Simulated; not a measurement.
**Iron, diamond under r²SCAN: from relaxation to bulk modulus**

Aim: take iron in the diamond structure, relax it, solve it on a dense k-mesh, switch on spin-orbit coupling, then scale the cell to 7 volumes from 88 to 112 % of the relaxed one and try a fit of the equation of state. The start is ferromagnetic. The k-meshes are 11×11×11 for the relaxation; 19×19×19 for the dense run; 11×11×11 for spin-orbit coupling; 13×13×13 for the volumes.

This is Fe in the diamond structure; at room conditions it is bcc.

Program: an electronic-structure code. Level of theory: DFT r2SCAN, plane waves (500 eV) with PAW, scalar-relativistic; the PAW data stem from PBE, with regenerated cores. These are calculated values, not measurements.

## Step 1: Starting point

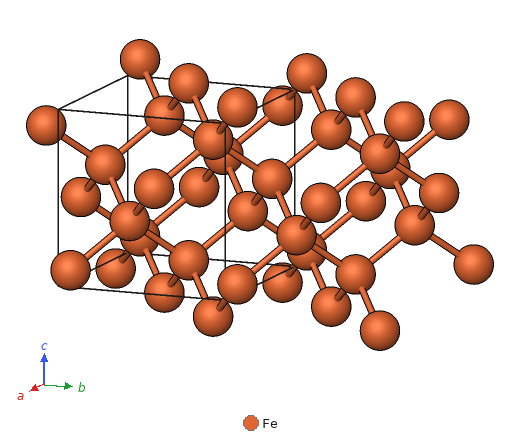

Start, viewed slightly off an axis; iron orange. 1×2×1 conventional cells are drawn; the run uses a primitive one. Any atoms on the faces are drawn again on the opposite ones, and bonded neighbours outside are added.

Structure file:

```
CELL_PARAMETERS angstrom
0.00000 2.51451 2.51451
2.51451 0.00000 2.51451
2.51451 2.51451 0.00000
ATOMIC_POSITIONS crystal
Fe 0.12500 0.12500 0.12500
Fe 0.87500 0.87500 0.87500
```

Starting moments (μB): +2.5 ×2.

## Step 2: Relaxing cell and atoms

The input, input.yaml:

```yaml
crystal:
  lattice:
    - [0.0, 2.514509054, 2.514509054]
    - [2.514509054, 0.0, 2.514509054]
    - [2.514509054, 2.514509054, 0.0]
  atoms:
    - { symbol: Fe, position: [0.125, 0.125, 0.125], spin: 2.5 }
    - { symbol: Fe, position: [0.875, 0.875, 0.875], spin: 2.5 }
hamiltonian:
  xc: r2scan
  pseudopotentials:
    kind: paw
    paw:
      Fe: "pseudopotentials/Fe.paw"
basis:
  ecutwfc: 500
  fft_grid_basis: typed
kpoints:
  mp_grid: { grid: [11, 11, 11], shift: [0, 0, 0] }
magnetization:
  spin_polarized: true
scf:
  occupations: { method: fermi_dirac, width: 0.05 }
relax:
  max_steps: 60
  f_tol: 0.01
  cell: {}
output:
  write_density: true
  write_potential: true
  elf: true
  volumetric_format: npy
```

Launch:

```bash
$ dft run input.yaml --threads 1 --pin off --max-ram 3584MiB --backend cpu --events-out ev --progress --plain --runs-dir out
```

The program printed:

```text
Engine: dft, x86_64-unknown-linux-gnu
Pseudopotentials: kind: paw
Pseudopotential: Fe, paw, valence charge 16, recommended cutoff 500 eV (meta_gga), <dir>
Functional definition: r2SCAN
  parameter k0 = 0.174
  parameter k1 = 0.065
  parameter a1 = 4.9479
  exchange = r2scan_x(k0 = k0, k1 = k1, a1 = a1)
  correlation = r2scan_c
Crystal: 2 atoms, lattice volume = 31.797 Å³
Basis set: ecut = 500 eV, 869 PW (Γ), exchange–correlation on 108×108×108 points (64 copies of the dense FFT grid, shifted against one another)
Bands: 23, of which v1, the nominal top of the filled ones, is band 16 counted from 1 (15 counted from 0)
Symmetry: 48 space group operations
Space group: Fd-3m (ITA 227), of the structure as read, at distance tolerance 3.2e-5 Å
Magnetic group: BNS 227.128 (UNI 1630), of the structure as read, at distance tolerance 3.2e-5 Å
k-points: 56 of 1331
Non-local potential: Fe, projectors of the file, l = 0: 3, l = 1: 2, l = 2: 3, l = 3: 1
PAW form: soft (Blöchl's): semilocal exchange-correlation on the pseudo side does not see the compensation charge
PAW frozen core: Fe, regenerated for the run's functional (the file was generated under x = pbe(κ = 0.804, μ = 0.2195149727645171), c = pbe(β = 0.06672455060314922))
PAW one-centre angular grid: Fe, 590 points (default); XC on 160 Gauss nodes
Initial density: superposition of atomic densities (chi_scale 0.1, normalization cell)
Starting moments: Σ|m| = 5 μB on 2 of 2 sites
Initial wavefunctions: pseudopotential atomic-orbital guess
Functional: x = r2scan, c = r2scan; τ floored in thin density (d = 2e-4 eV/Å³)
iter 1 solved again at ethr=8.34e-4 eV; its pass at ethr=3.10e-3 eV (dr2=2.67e-1 eV) is discarded
SCF iter   1: F=—  HF=-8965.158855 eV  |F-HF|=—  |Δ(HF+E_count)|=         —  Δρ=3.63e-2 (↑1.29e-2 ↓3.63e-2)  dr2=2.67e-1  dr2_τ=1.37e-2  dr2_m=8.76e-2  M=4.722 μB ∫|m|=4.786 μB  β_m=1.00  ethr=8.34e-4  ⟨swp⟩=3.0  Hψ=15406  notcnv=0
Mixer restart at iter 1: flushing history
preconditioner: auto → Kerker (q_TF=auto, 2.731 Å⁻¹)  [metal: Δε(μ)=0.003 eV  Ē_g=7.210 eV  σ=0.050 eV  W_gap=0.01  n_scr=14 (ndim 8)  ℏωp=26.3 eV  f_vac=0.000  D(μ)=6.26/eV (n_scr^D=112)]
spin=Collinear: Kerker preconditioning applied to the charge; magnetization (m = ρ↑ − ρ↓) channel mixes plain (no charge-response kernel on spin).
SCF iter   2: F=—  HF=-8967.654591 eV  |F-HF|=—  |Δ(HF+E_count)|=         —  Δρ=2.01e-1 (↑2.01e-1 ↓1.26e-1)  dr2=1.49e0  dr2_τ=1.07e-1  dr2_m=7.60e0  M=1.495 μB ∫|m|=1.645 μB  β_m=1.00  ethr=8.33e-4  ⟨swp⟩=4.0  Hψ=6144  notcnv=0  defer=4
Mixer restart at iter 2: flushing history
SCF iter   3: F=—  HF=-8968.492393 eV  |F-HF|=—  |Δ(HF+E_count)|=   8.38e-1  Δρ=1.15e-1 (↑1.15e-1 ↓5.58e-2)  dr2=6.33e0  dr2_τ=1.14e-2  dr2_m=2.87e-1  M=2.031 μB ∫|m|=2.199 μB  β_m=0.84  ethr=1.56e-4  ⟨swp⟩=4.6  Hψ=8743  notcnv=0  defer=67
SCF iter   4: F=—  HF=-8967.555146 eV  |F-HF|=—  |Δ(HF+E_count)|=   9.37e-1  Δρ=3.39e-2 (↑2.33e-2 ↓3.39e-2)  dr2=9.86e-1  dr2_τ=2.55e-2  dr2_m=9.39e-3  M=1.850 μB ∫|m|=2.036 μB  β_m=1.00  ethr=1.56e-4  ⟨swp⟩=4.4  Hψ=8104  notcnv=0  defer=65  κ⁻¹=1.0e0(r=1)
SCF iter   5: F=—  HF=-8967.764765 eV  |F-HF|=—  |Δ(HF+E_count)|=   2.10e-1  Δρ=1.43e-2 (↑8.09e-3 ↓1.43e-2)  dr2=2.02e-1  dr2_τ=7.43e-4  dr2_m=9.49e-3  M=1.658 μB ∫|m|=1.856 μB  β_m=1.00  ethr=1.56e-4  ⟨swp⟩=3.1  Hψ=6314  notcnv=0  defer=71  κ⁻¹=2.8e-2(r=2)
SCF iter   6: F=—  HF=-8967.788426 eV  |F-HF|=—  |Δ(HF+E_count)|=   2.37e-2  Δρ=7.58e-3 (↑7.00e-3 ↓7.58e-3)  dr2=7.77e-2  dr2_τ=3.85e-4  dr2_m=2.47e-3  M=1.489 μB ∫|m|=1.689 μB  β_m=1.00  ethr=1.56e-4  ⟨swp⟩=2.5  Hψ=5002  notcnv=0  defer=74  κ⁻¹=1.9e-3(r=3)
SCF iter   7: F=—  HF=-8967.734829 eV  |F-HF|=—  |Δ(HF+E_count)|=   5.36e-2  Δρ=4.88e-3 (↑4.88e-3 ↓3.92e-3)  dr2=1.38e-2  dr2_τ=1.52e-4  dr2_m=3.04e-4  M=1.188 μB ∫|m|=1.385 μB  β_m=1.00  ethr=1.56e-4  ⟨swp⟩=3.0  Hψ=4994  notcnv=0  defer=74  κ⁻¹=3.3e-4(r=4)
SCF iter   8: F=—  HF=-8967.781874 eV  |F-HF|=—  |Δ(HF+E_count)|=   4.70e-2  Δρ=5.73e-3 (↑5.73e-3 ↓2.11e-3)  dr2=1.16e-2  dr2_τ=6.85e-5  dr2_m=1.50e-3  M=1.063 μB ∫|m|=1.243 μB  β_m=1.00  ethr=4.31e-5  ⟨swp⟩=2.8  Hψ=5615  notcnv=0  defer=72  κ⁻¹=2.5e-5(r=5)
SCF iter   9: F=—  HF=-8967.810238 eV  |F-HF|=—  |Δ(HF+E_count)|=   2.84e-2  Δρ=2.84e-3 (↑2.84e-3 ↓1.73e-3)  dr2=1.41e-3  dr2_τ=2.71e-5  dr2_m=1.10e-3  M=1.020 μB ∫|m|=1.182 μB  β_m=1.00  ethr=3.63e-5  ⟨swp⟩=2.0  Hψ=4697  notcnv=0  defer=73  κ⁻¹=1.6e-5(r=6)
SCF iter  10: F=—  HF=-8967.807922 eV  |F-HF|=—  |Δ(HF+E_count)|=   2.32e-3  Δρ=1.77e-3 (↑1.77e-3 ↓1.35e-3)  dr2=1.73e-3  dr2_τ=6.68e-6  dr2_m=2.09e-5  M=0.944 μB ∫|m|=1.094 μB  β_m=1.00  ethr=4.41e-6  ⟨swp⟩=2.1  Hψ=5187  notcnv=0  defer=72  κ⁻¹=1.3e-5(r=7)
SCF iter  11: F=—  HF=-8967.813474 eV  |F-HF|=—  |Δ(HF+E_count)|=   5.55e-3  Δρ=1.08e-3 (↑1.08e-3 ↓1.04e-3)  dr2=8.85e-4  dr2_τ=2.49e-6  dr2_m=1.91e-6  M=0.913 μB ∫|m|=1.064 μB  β_m=1.00  ethr=4.41e-6  ⟨swp⟩=2.0  Hψ=4318  notcnv=0  defer=68  κ⁻¹=4.5e-6(r=8)
SCF iter  12: F=—  HF=-8967.815311 eV  |F-HF|=—  |Δ(HF+E_count)|=   1.84e-3  Δρ=6.55e-4 (↑6.55e-4 ↓4.30e-4)  dr2=2.28e-4  dr2_τ=1.03e-6  dr2_m=7.88e-6  M=0.890 μB ∫|m|=1.039 μB  β_m=1.00  ethr=2.77e-6  ⟨swp⟩=2.1  Hψ=4014  notcnv=0  defer=69  κ⁻¹=2.3e-6(r=8)
SCF iter  13: F=—  HF=-8967.815690 eV  |F-HF|=—  |Δ(HF+E_count)|=   3.79e-4  Δρ=3.74e-4 (↑3.12e-4 ↓3.74e-4)  dr2=3.23e-6  dr2_τ=5.10e-7  dr2_m=3.27e-5  M=0.883 μB ∫|m|=1.029 μB  β_m=1.00  ethr=7.12e-7  ⟨swp⟩=2.1  Hψ=4236  notcnv=0  defer=69  κ⁻¹=3.2e-6(r=8)
SCF iter  14: F=—  HF=-8967.815682 eV  |F-HF|=—  |Δ(HF+E_count)|=   7.86e-6  Δρ=1.62e-4 (↑7.70e-5 ↓1.62e-4)  dr2=2.97e-6  dr2_τ=7.41e-8  dr2_m=3.71e-6  M=0.877 μB ∫|m|=1.023 μB  β_m=1.00  ethr=1.01e-8  ⟨swp⟩=2.4  Hψ=4655  notcnv=0  defer=69  κ⁻¹=4.8e-6(r=8)
SCF iter  15: F=—  HF=-8967.815721 eV  |F-HF|=—  |Δ(HF+E_count)|=   3.92e-5  Δρ=8.60e-5 (↑8.60e-5 ↓6.03e-5)  dr2=4.14e-6  dr2_τ=1.16e-8  dr2_m=1.04e-7  M=0.870 μB ∫|m|=1.014 μB  β_m=1.00  ethr=9.29e-9  ⟨swp⟩=2.0  Hψ=4449  notcnv=0  defer=69  κ⁻¹=7.7e-6(r=8)
SCF iter  16: F=—  HF=-8967.815721 eV  |F-HF|=—  |Δ(HF+E_count)|=   7.89e-7  Δρ=4.74e-5 (↑4.74e-5 ↓2.34e-5)  dr2=7.19e-7  dr2_τ=7.14e-9  dr2_m=1.17e-7  M=0.870 μB ∫|m|=1.013 μB  β_m=1.00  ethr=9.29e-9  ⟨swp⟩=1.4  Hψ=2672  notcnv=0  defer=69  κ⁻¹=7.7e-7(r=8)
SCF iter  17: F=—  HF=-8967.815725 eV  |F-HF|=—  |Δ(HF+E_count)|=   4.16e-6  Δρ=1.93e-5 (↑1.80e-5 ↓1.93e-5)  dr2=1.84e-8  dr2_τ=8.25e-10  dr2_m=8.77e-8  M=0.868 μB ∫|m|=1.011 μB  β_m=1.00  ethr=2.25e-9  ⟨swp⟩=2.0  Hψ=4390  notcnv=0  defer=69  κ⁻¹=8.0e-7(r=8)
SCF iter  18: F=—  HF=-8967.815726 eV  |F-HF|=—  |Δ(HF+E_count)|=   1.60e-6  Δρ=9.48e-6 (↑4.91e-6 ↓9.48e-6)  dr2=7.09e-9  dr2_τ=3.18e-10  dr2_m=9.71e-9  M=0.867 μB ∫|m|=1.010 μB  β_m=1.00  ethr=5.75e-11  ⟨swp⟩=3.1  Hψ=5291  notcnv=0  defer=69  κ⁻¹=2.7e-6(r=8)
SCF iter  19: F=—  HF=-8967.815727 eV  |F-HF|=—  |Δ(HF+E_count)|=   3.26e-7  Δρ=5.09e-6 (↑4.15e-6 ↓5.09e-6)  dr2=2.27e-9  dr2_τ=1.41e-10  dr2_m=3.98e-9  M=0.866 μB ∫|m|=1.009 μB  β_m=1.00  ethr=2.22e-11  ⟨swp⟩=2.2  Hψ=4488  notcnv=0  defer=69  κ⁻¹=1.5e-6(r=8)
SCF iter  20: F=—  HF=-8967.815727 eV  |F-HF|=—  |Δ(HF+E_count)|=   1.91e-7  Δρ=3.89e-6 (↑3.89e-6 ↓2.89e-6)  dr2=9.98e-9  dr2_τ=3.37e-11  dr2_m=2.50e-10  M=0.866 μB ∫|m|=1.009 μB  β_m=1.00  ethr=7.08e-12  ⟨swp⟩=3.2  Hψ=5324  notcnv=0  defer=69  κ⁻¹=6.3e-7(r=8)
SCF iter  21: F=-8967.815727 eV  HF=-8967.815727 eV  |F-HF|=1.46e-9  |Δ(HF+E_count)|=   9.73e-9  Δρ=2.07e-6 (↑1.35e-6 ↓2.07e-6)  dr2=2.10e-10  dr2_τ=1.51e-11  dr2_m=7.76e-10  M=0.866 μB ∫|m|=1.009 μB  ethr=7.08e-12  ⟨swp⟩=5.4  Hψ=14618  notcnv=0
SCF 1 converged in 21 iterations: F = -8967.815727 eV  dr2 = 2.10e-10
relax step   1: F+E_penalty+E_count = -8967.81572683 eV  Δ(F+E_penalty+E_count) = +0.000e0 eV  max|allowed force component| = 4.626e-17 eV/Å  Δτ_max = 0.0000 Å  P = -15.648 GPa  Ω = 31.797 Å³  (21 SCF iters, dr2 threshold 1.00e-7 eV, accepted)
[... from here on, the SCF cycles and remarks between the steps are left out ...]
relax step   2: F+E_penalty+E_count = -8967.99194254 eV  Δ(F+E_penalty+E_count) = -1.762e-1 eV  max|allowed force component| = 9.252e-17 eV/Å  Δτ_max = 0.0000 Å  P = -8.004 GPa  Ω = 29.504 Å³  energy of the carried Pulay correction = +2.273e-3 eV  (17 SCF iters, dr2 threshold 2.00e-7 eV, accepted)
relax step   3: F+E_penalty+E_count = -8968.03441185 eV  Δ(F+E_penalty+E_count) = -4.247e-2 eV  max|allowed force component| = 1.203e-16 eV/Å  Δτ_max = 0.0000 Å  P = +2.654 GPa  Ω = 27.435 Å³  energy of the carried Pulay correction = +4.593e-3 eV  (31 SCF iters, dr2 threshold 2.00e-7 eV, accepted)
relax step   4: F+E_penalty+E_count = -8968.03728638 eV  Δ(F+E_penalty+E_count) = -2.875e-3 eV  max|allowed force component| = 9.252e-17 eV/Å  Δτ_max = 0.0000 Å  P = -0.113 GPa  Ω = 27.869 Å³  energy of the carried Pulay correction = +4.082e-3 eV  (19 SCF iters, dr2 threshold 2.00e-7 eV, accepted)
relax step   5: F+E_penalty+E_count = -8968.03731471 eV  Δ(F+E_penalty+E_count) = -2.832e-5 eV  max|allowed force component| = 8.327e-17 eV/Å  Δτ_max = 0.0000 Å  P = +0.000 GPa  Ω = 27.850 Å³  energy of the carried Pulay correction = +4.103e-3 eV  (14 SCF iters, dr2 threshold 3.22e-8 eV, accepted)
relax step   6: F+E_penalty+E_count = -8968.03472822 eV  Δ(F+E_penalty+E_count) = +2.586e-3 eV  max|allowed force component| = 9.252e-17 eV/Å  Δτ_max = 0.0000 Å  P = -0.124 GPa  Ω = 27.850 Å³  stress off target by 1.24e-1 GPa  SCF on the basis re-selected at this cell (its energy is not comparable with the rows above)  (13 SCF iters)
relax step   7: F+E_penalty+E_count = -8968.03475641 eV  Δ(F+E_penalty+E_count) = -2.819e-5 eV  max|allowed force component| = 1.110e-16 eV/Å  Δτ_max = 0.0000 Å  P = +0.001 GPa  Ω = 27.830 Å³  energy of the carried Pulay correction = +2.039e-5 eV  (14 SCF iters, dr2 threshold 3.82e-8 eV, accepted)
relax step   8: F+E_penalty+E_count = -8968.03475056 eV  Δ(F+E_penalty+E_count) = +5.842e-6 eV  max|allowed force component| = 1.110e-16 eV/Å  Δτ_max = 0.0000 Å  P = +0.000 GPa  Ω = 27.830 Å³  stress off target by 7.21e-5 GPa  SCF on the basis re-selected at this cell (its energy is not comparable with the rows above)  (12 SCF iters)
basis re-selected at this cell: Δ(F+E_penalty+E_count) = +5.842e-6 eV, ΔP = -0.001 GPa vs the last step (what re-selecting the basis moved, of the pressure what is left beyond the Pulay correction that the steps carried, after the strain that the cell walked since its last selection, with what the two solves' SCF thresholds leave and, on support functions, any second-order correction that the steps lacked; it is no measure of the basis error at this ecutwfc). This SCF's stress stands 7.21e-5 GPa from its target on what of the cell is left free (relax.cell.stress_tol is 5.00e-2 GPa) and its largest allowed force component is 1.11e-16 eV/Å (relax.f_tol is 1.00e-2 eV/Å): within both
SCF converged after 12 iterations
Stability not checked: this state was not tested for a lower state beside it, because the mixer in use, unlike msr1, does not test its closes by its own steps (another_mixer; see scf.mixing.algorithm and scf.lower_state_search)
Magnetization: 0.1539 μB (16.0770 up, 15.9230 down)
Absolute magnetization: 0.1727 μB (∫|ρ↑−ρ↓|, with the PAW one-centre terms)
Spin contamination: 0.0040 ħ² per cell (⟨S²⟩ above its minimum at these occupations)
Per-site moments (μB) at R_I (Å): [(0.0785878727758587, 0.8592437377815678), (0.0785878727758587, 0.8592437377815678)]
Free energy (F): -8968.034751 eV
Harris-Foulkes:  -8968.034751 eV  (|F-HF|=3.64e-12)
Internal energy: -8968.015115 eV  (E = F + TS)
E sigma→0 (E₀):  -8968.024933 eV
Entropy (-TS):   -0.019636 eV (-9.818 meV/atom)
Fermi energy:    14.186839 eV
--- Per-component energies (eV) ---
  E_band       = -604.706832
  E_kinetic    = 715.703421
  E_local      = -5217.874397  (includes V_loc(G=0)·N_el)
  E_nonlocal   = 438.198546
  E_hartree    = 2208.736673
  E_xc         = -226.931556
  E_vxc        = -337.558169  (∫ρ·V_xc dr)
  E_paw        = -2757.355113  (= ΣΔE_a)
  E_vpaw       = -645.396331  (= ΣTr[D̂ρ^β])
  E_aug_tail   = 0.000559  (compensation charges beyond the density's cutoff)
  E_vtau       = 24.746342  (kinetic-family band-sum trace: ∫τ·v_τ [+ j·A + Jᵃ·Aᵃ] dr)
  E_ewald      = -4127.914299
  E_core_change = -0.578950  (= ΣΔE_core)
  E_smearing   = -0.019636  (= −TS)
  E_closure    = 0.000000  (closes the sum)
  Σ components = -8968.034751   (vs F -8968.034751, Δ=0.00e0)
--- Forces (eV/Å), atoms counted from 1 ---
  atom   1  Fe    -0.00000000    -0.00000000    -0.00000000
  atom   2  Fe     0.00000000     0.00000000     0.00000000
  max |Σ_I F_I| component: 1.85e-16 eV/Å
--- Stress (GPa, compression-positive) ---
        0.000072       0.000000       0.000000
        0.000000       0.000072       0.000000
        0.000000       0.000000       0.000072
  P = ⅓ Tr σ = 0.0001 GPa (0.001 kbar)
--- Band table (eV; the first three rows and the last of 112) ---
  k-point 0 ↑: bands = ["-76.3216", "-75.8644", "-41.1842", "-41.1842", "-41.1842", "-40.4923", "-40.4923", "-40.4923", "6.9999", "11.0819", "11.0819", "11.4349", "11.4349", "11.4349", "13.7640", "13.7640", "13.7640", "15.4518", "15.4518", "29.3459", "29.3459", "29.3459", "29.6071"]
  k-point 1 ↑: bands = ["-76.3145", "-75.8711", "-41.1910", "-41.1910", "-41.1835", "-40.4944", "-40.4855", "-40.4855", "7.1829", "10.9905", "10.9905", "11.4477", "11.5754", "11.5754", "13.6593", "13.7457", "13.7457", "15.4540", "15.4540", "26.5437", "28.3148", "28.3148", "30.0330"]
  k-point 2 ↑: bands = ["-76.2942", "-75.8902", "-41.2087", "-41.2087", "-41.1819", "-40.5000", "-40.4678", "-40.4678", "7.7152", "10.8986", "10.8986", "11.4999", "11.7724", "11.7724", "13.3657", "13.7355", "13.7355", "15.4503", "15.4503", "23.6162", "27.3536", "27.3536", "29.2154"]
  k-point 55 ↓: bands = ["-75.9867", "-75.9439", "-41.2320", "-41.2135", "-40.7717", "-40.6736", "-40.2229", "-40.2075", "10.2714", "10.3994", "11.8748", "12.0302", "12.4040", "12.7462", "13.0311", "13.2556", "15.7786", "15.8327", "17.0239", "17.7147", "17.9604", "19.3675", "29.5691"]
--- Relaxed structure (6 steps of the walk, 6 accepted, 2 SCFs on fresh bases) ---
  F+E_penalty+E_count = -8968.03475056 eV   max|allowed force component| = 1.110e-16 eV/Å   (the final SCF, on the basis selected at the relaxed cell)
  cell:  # Å, volume = 27.8301 Å³
    - [-3.6415988921729886e-33, 2.4052586827039444, 2.4052586827039444]
    - [2.4052586827039444, -2.113783049358607e-33, 2.4052586827039444]
    - [2.4052586827039444, 2.4052586827039444, 2.140852405696288e-33]
  atoms:
    - { symbol: Fe, position: [0.12499999999999999, 0.12499999999999999, 0.12499999999999999] }
    - { symbol: Fe, position: [0.8749999999999998, 0.8749999999999998, 0.8749999999999998] }
```

Wall time 3.5 min (1 thread of Intel Xeon Platinum 8259CL at 2.50GHz (Skylake/Cascade Lake), shared host); peak memory 0.62 GiB.

The steps of the relaxation:

```tsv
step	energy change (meV/atom)	largest force (eV/Å)	pressure (GPa)	volume (Å³/atom)
1	0.00	0.0000	-15.65	15.899
2	-88.11	0.0000	-8.00	14.752
3	-109.34	0.0000	2.65	13.717
4	-110.78	0.0000	-0.11	13.935
5	-110.79	0.0000	0.00	13.925
6	-109.50	0.0000	-0.12	13.925
7	-109.51	0.0000	0.00	13.915
8	-109.51	0.0000	0.00	13.915
```

Steps that repeat a cell are solved on a basis chosen anew, so their changes of energy are no gain of the relaxation.

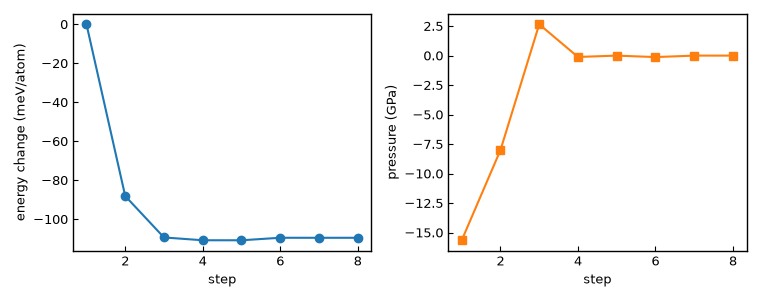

Energy and pressure over the accepted steps.

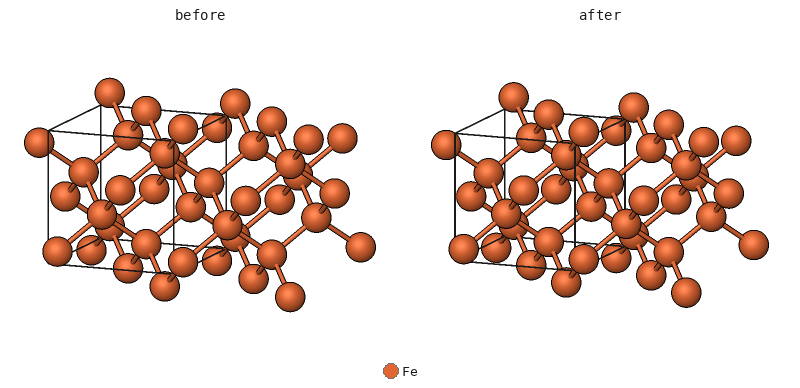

Before and after, at one scale. The cells drawn are those of the first picture.

The cell of the run, before and after:

|  | before | after | change |
| --- | --- | --- | --- |
| a (Å) | 3.556 | 3.402 | -4.3 % |
| b (Å) | 3.556 | 3.402 | -4.3 % |
| c (Å) | 3.556 | 3.402 | -4.3 % |
| volume (Å³/atom) | 15.899 | 13.915 | -12.5 % |
| shortest distance (Å) | 2.178 | 2.083 | -4.3 % |
| space group (spins left aside) | Fd-3m | Fd-3m | same |

## Step 3: Single point on a dense mesh

The input, input.yaml:

```yaml
crystal:
  lattice:
    - [0.0, 2.4052586827, 2.4052586827]
    - [2.4052586827, 0.0, 2.4052586827]
    - [2.4052586827, 2.4052586827, 0.0]
  atoms:
    - { symbol: Fe, position: [0.125, 0.125, 0.125], spin: 0.079 }
    - { symbol: Fe, position: [0.875, 0.875, 0.875], spin: 0.079 }
hamiltonian:
  xc: r2scan
  pseudopotentials:
    kind: paw
    paw:
      Fe: "pseudopotentials/Fe.paw"
basis:
  ecutwfc: 500
  fft_grid_basis: typed
kpoints:
  mp_grid: { grid: [19, 19, 19], shift: [0, 0, 0] }
magnetization:
  spin_polarized: true
scf:
  occupations: { method: fermi_dirac, width: 0.05 }
```

Launch:

```bash
$ dft run input.yaml --threads 1 --pin off --max-ram 3584MiB --backend cpu --events-out ev --progress --plain --runs-dir out
```

The program printed (excerpt; [...] marks lines left out):

```text
[...]
[... 3 set-up lines as earlier in the session ...]
[...]
Crystal: 2 atoms, lattice volume = 27.830 Å³
Basis set: ecut = 500 eV, 725 PW (Γ), exchange–correlation on 100×100×100 points (64 copies of the dense FFT grid, shifted against one another)
Bands: 21, of which v1, the nominal top of the filled ones, is band 16 counted from 1 (15 counted from 0)
[... 1 set-up line as earlier in the session ...]
Space group: Fd-3m (ITA 227), of the structure as read, at distance tolerance 3.0e-5 Å
[...]
WARN: the starting moments were not kept: the SCF closed with an absolute magnetisation of 2.2e-4 μB, where they sum to 0.158 μB in size (2 sites). That is at most 0.1 of that sum. Measured as dr2_m measures the in/out step, that magnetisation stands 4.5e-8 eV from none, at or under the [...]
SCF converged after 24 iterations
Magnetization: -0.0002 μB (15.9999 up, 16.0001 down)
Absolute magnetization: 0.0002 μB (∫|ρ↑−ρ↓|, with the PAW one-centre terms)
Spin contamination: 0.0000 ħ² per cell (⟨S²⟩ above its minimum at these occupations)
Per-site moments (μB) at R_I (Å): [(-0.00010205332770890697, 0.859243737780159), (-0.00010205332770870912, 0.859243737780159)]
Free energy (F): -8968.035581 eV
[...]
E sigma→0 (E₀):  -8968.026164 eV
Entropy (-TS):   -0.018833 eV (-9.417 meV/atom)
Fermi energy:    14.181590 eV
[...]
```

Run time: 5.8 min. Hardware: 1 thread of Intel Xeon Platinum 8259CL at 2.50GHz (Skylake/Cascade Lake), shared host; peak memory 0.69 GiB.

(Continued in part 2 of 2.)
